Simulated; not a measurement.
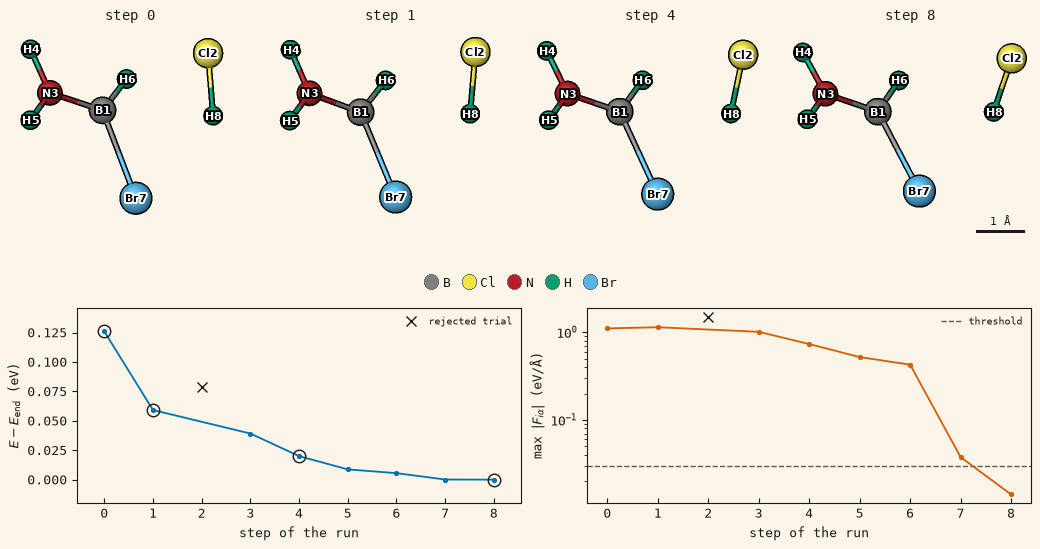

Frames of a relaxation of BNH4BrCl, marked on the history of the run. Style: ball-and-stick. Shown at a tilt.

The run was meant to prepare an end point of a later path (reaction) calculation, from a guessed geometry; whether the relaxed structure still is that end point isn't judged here.

Theory: RKS PBE0/def2-SVP. Set-up: no spin polarisation; force threshold 0.03 eV/Å; at most 50 steps.

### Describe the path.

After 7 accepted moves (8 points after the start) the energy has fallen by 0.126 eV. The largest force component goes from 1.1 to 0.014 eV/Å. The line search rejected the trial step at point 2 of the run, counted from 0. The atom that moves furthest after the best rigid fit is Cl2 (0.60 Å). By element the largest moves are Cl 0.60 Å, H 0.22 Å, Br 0.19 Å, B 0.11 Å, N 0.11 Å. Some distances before and after: B1–Br7 2.012 → 1.945 Å, Cl2–H8 1.331 → 1.293 Å. Among the angles between lasting bonds that change: N3–B1–Br7 117.2° → 119.3°, N3–B1–H6 124.7° → 122.7°. Cost: 25 s on 2 threads of Arm Neoverse V2 (shared host), peak memory 0.22 GiB. From step 0 to 1: Cl2 moves most (0.20 Å), energy −0.067 eV. From step 1 to 4: Cl2 moves most (0.19 Å), energy −0.039 eV. From step 4 to 8: Cl2 moves most (0.22 Å), energy −0.020 eV.

Limits of the set-up: the start holds two separate molecules, 2.7 Å apart at their closest, whose relative position is a soft coordinate and is computed without a dispersion correction.
